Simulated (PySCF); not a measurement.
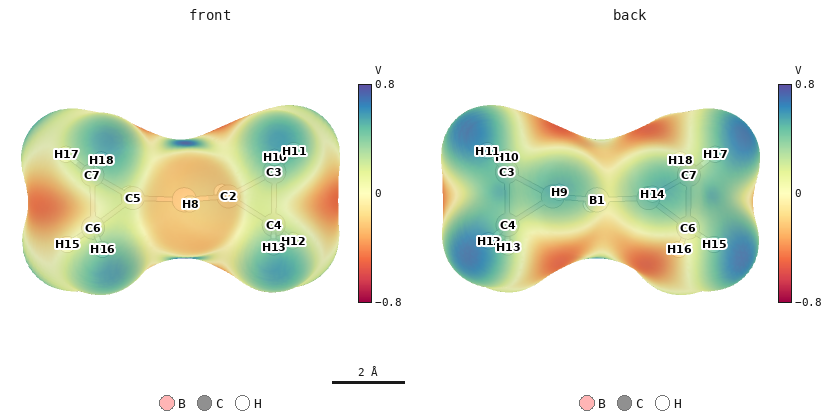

Figure 1: C6H11B (SMILES B(C1CC1)C1CC1). The electrostatic potential painted on the density surface at 0.002 e/bohr³, seen from the front and from behind; red is negative and blue positive.

Geometry: GFN2-xTB.

These are results of PySCF, PBE0/pcSseg-1, SCF density, gas phase, non-relativistic, not measurements.

| atom | x (Å) | y (Å) | z (Å) |
| --- | --- | --- | --- |
| B | 0.0491 | -0.2828 | 0.2905 |
| C | 1.2104 | 0.7370 | 0.2734 |
| C | 2.3351 | 0.6399 | 1.2919 |
| C | 2.6102 | 0.2922 | -0.1206 |
| C | -1.3792 | 0.1397 | -0.1230 |
| C | -2.2784 | -0.8407 | -0.8594 |
| C | -2.5892 | -0.4929 | 0.5456 |
| H | 0.2555 | -1.3920 | 0.6153 |
| H | 0.9824 | 1.7568 | -0.0223 |
| H | 2.2875 | -0.1585 | 2.0163 |
| H | 2.7277 | 1.5647 | 1.6877 |
| H | 3.1960 | 0.9718 | -0.7213 |
| H | 2.7511 | -0.7469 | -0.3755 |
| H | -1.5370 | 1.1738 | -0.4147 |
| H | -2.9058 | -0.4467 | -1.6449 |
| H | -1.8808 | -1.8214 | -1.0700 |
| H | -3.4357 | 0.1455 | 0.7502 |
| H | -2.4075 | -1.2333 | 1.3093 |

**Describe the electrostatic potential map.**

The most negative region (about −0.5 V) lies over the C atoms, the most positive (about +0.7 V) over the B and H atoms.

**What dipole moment does the calculation give?**

Its dipole moment is 0.47 D.

Timing: the PBE0/pcSseg-1 NMR shielding run behind this (18 atoms in its input) took 55 s of wall time on one thread of Intel Xeon Platinum 8259CL, with a peak memory of 0.78 GiB. The host was shared with other jobs, which can slow a run.
